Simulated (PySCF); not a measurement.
# C3H6F2O: what the fields show

Input

```
{"job": {"kind": "nmr", "xc": "PBE0", "basis": "pcSseg-1", "pop": false}, "charge": 0, "multiplicity": 1}
C      1.400200     0.052900     0.645800
O      0.347300     0.991700     0.786700
C     -0.708100     0.955600    -0.071000
C     -1.932700     0.210200     0.420500
F     -1.741300    -1.147900     0.163800
F     -2.975300     0.531900    -0.367400
H      2.027100     0.054400     1.556900
H      0.977800    -0.895300     0.482700
H      2.035200     0.321700    -0.224400
H     -1.027100     2.009800    -0.230000
H     -0.438000     0.627400    -1.087500
H     -2.211200     0.261000     1.450100
```

Command:

```sh
OMP_NUM_THREADS=1 python probes_run.py task.json out
```

Geometry: GFN2-xTB, MD frame at 250 fs, 400 K.

Theory: PBE0/pcSseg-1, SCF density, gas phase, non-relativistic in PySCF 2.14.0.

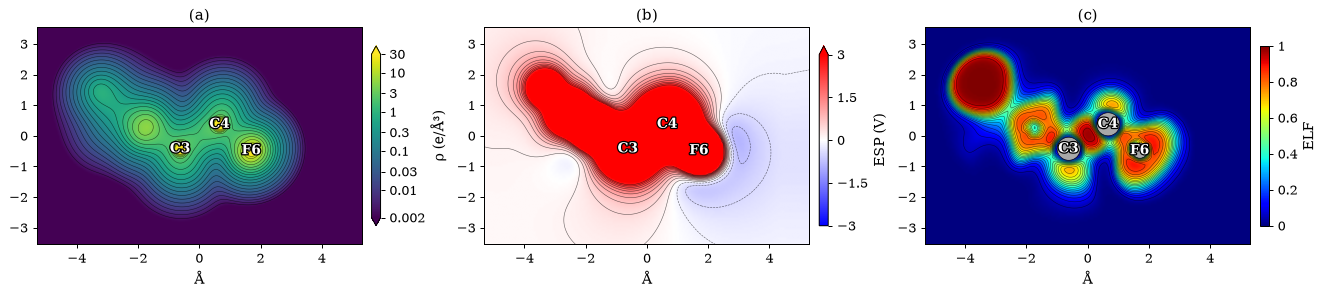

Figure 1. (a) total electron density; (b) molecular electrostatic potential; (c) ELF on the plane of atoms C3, C4 and F6. Grey discs cover the atomic cores in the ELF map.

**Interpret the plot.**

The section cuts through C and F sites. C–F (1.35 Å): ρ at the midpoint is about 2.3 e/Å³, with its minimum of 1.8 e/Å³ about 0.5 Å from C; the ELF peaks at about 0.80 between the atoms: a shared but strongly polarised pair. C–C (1.52 Å): ρ at the midpoint is about 1.8 e/Å³; the ELF peaks at about 1 between the atoms: localised, covalent bonding. The ELF also peaks beside F6, away from the bonds: lone-pair regions. In this plane, outside the dense part of the molecule, the potential is most negative (−0.9 V) near F6.

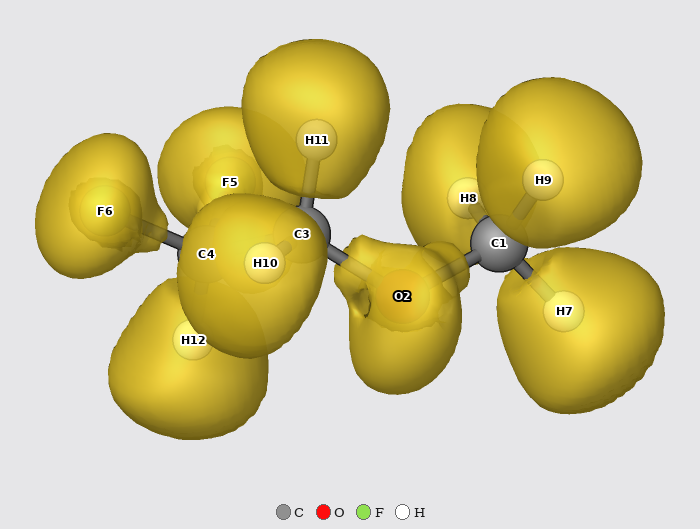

Figure 2. Isosurface of the electron localisation function at 0.75 (yellow), seen from one side. Core shells and regions of very low density are left out.

**What do the ELF domains correspond to?**

The surface consists of one region between bonded C–C atoms (shared pairs), six regions around hydrogen nuclei, two regions on F in which the atom's valence shell and bonds are merged and one region on O in which the atom's valence shell and bonds are merged. Along the contacts the grid gives the following. C–O (1.36 Å): the ELF peaks at about 0.90 between the atoms; a polar covalent bond.

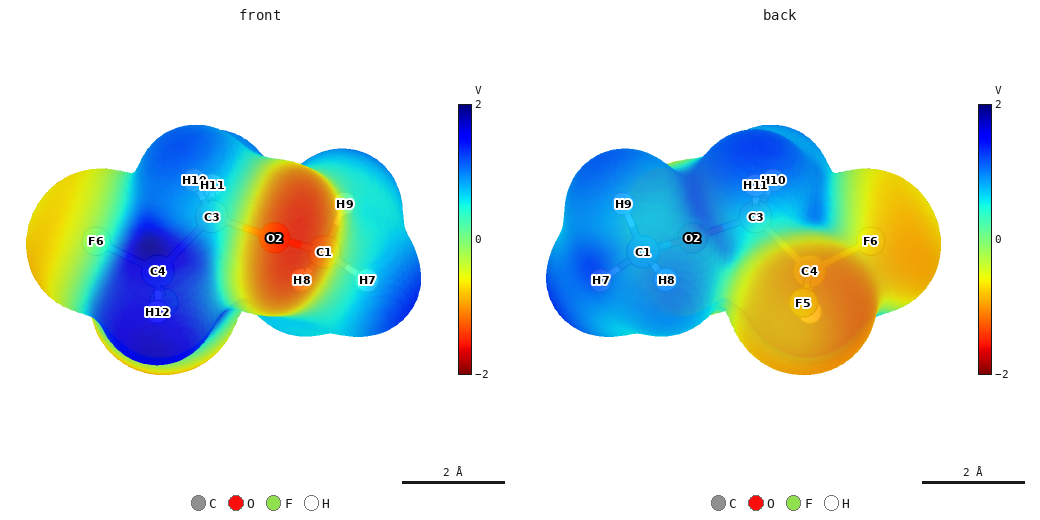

Figure 3. The electrostatic potential painted on the density surface at 0.004 e/bohr³, seen from the front and from behind; the colour scale runs from red (negative) to blue (positive).

**Describe the electrostatic potential map.**

The most negative region (about −1.5 V) lies over O2, the most positive (about +1.7 V) over C4 and H12. O2 is a likely acceptor of a hydrogen bond.

**How polar is the molecule by this calculation?**

Its dipole moment is 1.62 D.

Cost: the PBE0/pcSseg-1 NMR shielding run behind this (12 atoms in its input) took 20 s (wall time) on one thread of Arm Neoverse N1, with a peak memory of 0.6 GiB. The host was shared with other jobs, which can slow a run.
